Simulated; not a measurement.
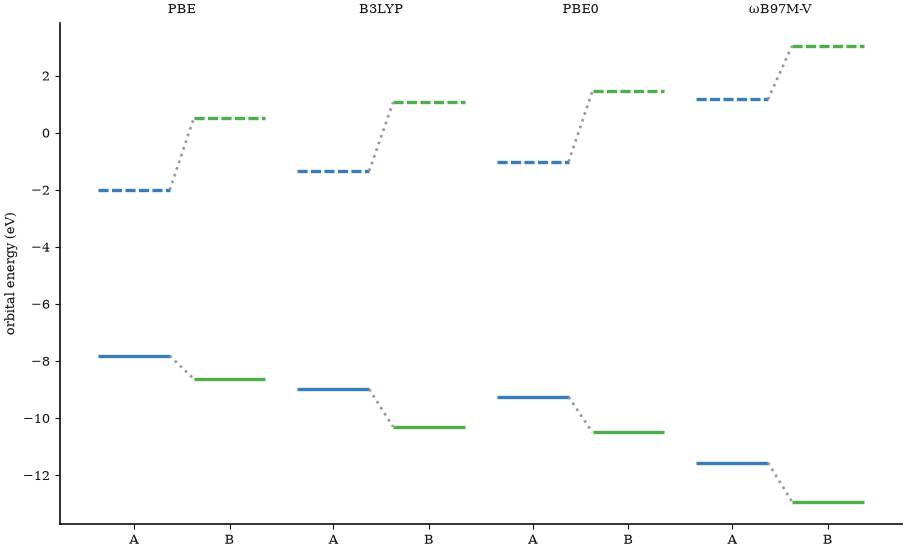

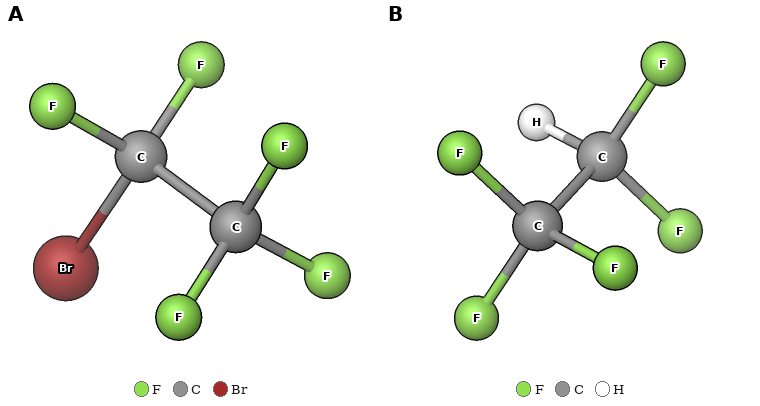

One change: A, C₂BrF₅ (SMILES FC(F)(F)C(F)(F)Br), becomes B, C₂HF₅ (SMILES FC(F)C(F)(F)F). Br on C is replaced by H. HOMO (solid) and LUMO (dashed) computed in def2-TZVPP at PBE0-D4/def2-TZVP geometries, both minima by their frequencies, gas phase. Empty levels above zero depend strongly on the basis.

Q: What does the change do to HOMO and LUMO?

A: PBE: the HOMO falls by 0.81 eV, the LUMO rises by 2.50 eV, and the separation goes from 5.81 to 9.13 eV. B3LYP: the HOMO falls by 1.31 eV, the LUMO rises by 2.40 eV, and the separation goes from 7.65 to 11.37 eV. PBE0: the HOMO falls by 1.24 eV, the LUMO rises by 2.48 eV, and the separation goes from 8.24 to 11.96 eV. ωB97M-V: the HOMO falls by 1.36 eV, the LUMO rises by 1.87 eV, and the separation goes from 12.73 to 15.96 eV.

Q: Do the functionals agree on the effect?

A: They agree on the direction for both levels; the HOMO shift lies between −1.36 and −0.81 eV and the LUMO shift between 1.87 and 2.50 eV, while the separations themselves differ by up to 6.9 eV between functionals.
